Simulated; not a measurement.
# Zone-centre vibrations of WS₂

A single layer of WS₂ with a hexagonal cell, 3.1 Å from its lowest to its highest nuclei; a = 3.146 Å in the plane. The modes were computed with PBEsol by linear response (a plane-wave cutoff of 420 eV and 12 × 12 × 1 k-points). Each line is drawn with a width of 12 cm⁻¹, chosen for the plot; the lines are those of transverse modes.

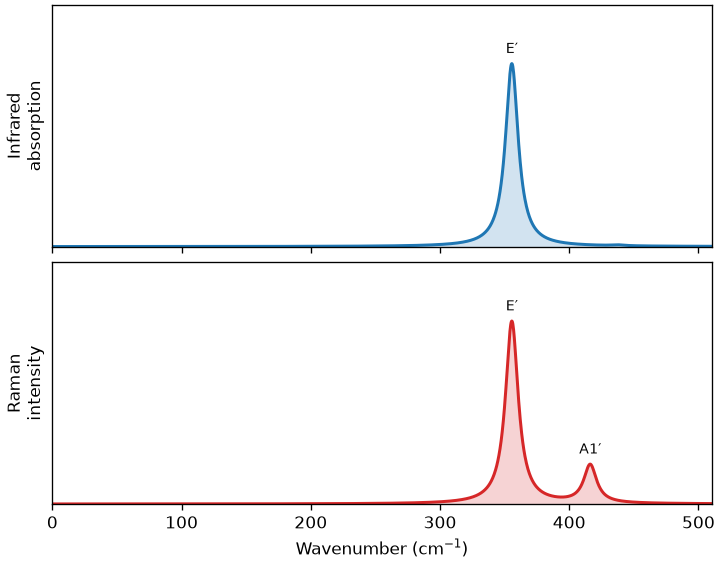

Of the 9 modes at the zone centre three are acoustic. The other 6 lie at four frequencies. Only the E′ mode at 355.6 cm⁻¹ shows in the infrared spectrum. The strongest Raman line is the E′ one at 355.6 cm⁻¹. The crystal lacks a centre of inversion, which lets a mode appear in both spectra: 356 cm⁻¹. The mode at 295 cm⁻¹ has next to no strength in either spectrum.

| frequency (cm⁻¹) | modes | symmetry | infrared (strongest = 100) | Raman (strongest = 100) |
| --- | --- | --- | --- | --- |
| 295.3 | 2 | E″ | 0 | 0 |
| 355.6 | 2 | E′ | 100 | 100 |
| 416.2 | 1 | A1′ | 0 | 21 |
| 437.9 | 1 | A2″ | 0.5 | 0 |

Measured cost: 4.6 min on 4 threads of Arm Neoverse V1, shared host (DFPT phonons and Raman tensors, PBEsol, WS2, 3 atoms, k-mesh 12×12×1, cutoff 420 eV).
